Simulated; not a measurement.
# MnSn2: the cost of one run

Method: DFT PBE, scalar-relativistic, plane waves, PAW.

## 1. The starting structure

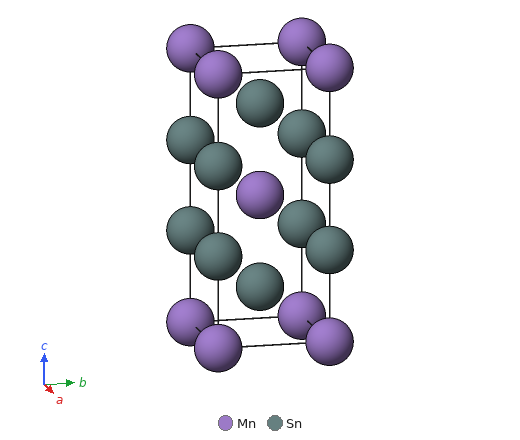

Start, viewed slightly off an axis; manganese light purple, tin teal. Atoms on the faces are drawn again on the opposite ones. The cell drawn here is the conventional one.

Structure file:

```
CELL_PARAMETERS angstrom
-1.81729 1.81729 4.45805
1.81729 -1.81729 4.45805
1.81729 1.81729 -4.45805
ATOMIC_POSITIONS crystal
Mn 0.00000 0.00000 0.00000
Sn 0.66500 0.66500 0.00000
Sn 0.33500 0.33500 0.00000
```

(A quick probe on a coarse mesh, which set the mesh and smearing, is not shown.)

## 3. Coarse relaxation

input.yaml

```yaml
crystal:
  lattice:
    - [-1.8172948218, 1.8172948218, 4.4580513597]
    - [1.8172948218, -1.8172948218, 4.4580513597]
    - [1.8172948218, 1.8172948218, -4.4580513597]
  atoms:
    - { symbol: Mn, position: [0.0, 0.0, 0.0], spin: 3.4 }
    - { symbol: Sn, position: [0.665, 0.665, 0.0] }
    - { symbol: Sn, position: [0.335, 0.335, 0.0] }
basis:
  ecutwfc: 420
kpoints:
  mp_grid: { grid: [6, 6, 6] }
hamiltonian:
  xc: pbe
scf:
  occupations: { method: gaussian, width: 0.1 }
  lower_state_search: "off"
output:
  forces: true
  stress: true
  eigenvalues: true
  populations: true
magnetization:
  spin_polarized: true
relax:
  adjacent_minimum: "off"
  f_tol: 0.04
  max_steps: 70
  cell: { stress_tol: 0.4 }
```

Started as:

```sh
$ dft run input.yaml --threads 1 --pin off --max-ram 2560MiB --backend cpu --events-out ev --progress --plain --runs-dir out
```

**Question.** How long does this run take on 1 thread of Intel Xeon Platinum 8259CL at 2.50GHz (Skylake/Cascade Lake), shared host, and how much memory does it need?

About 2.6 min, with a peak of 0.48 GiB.
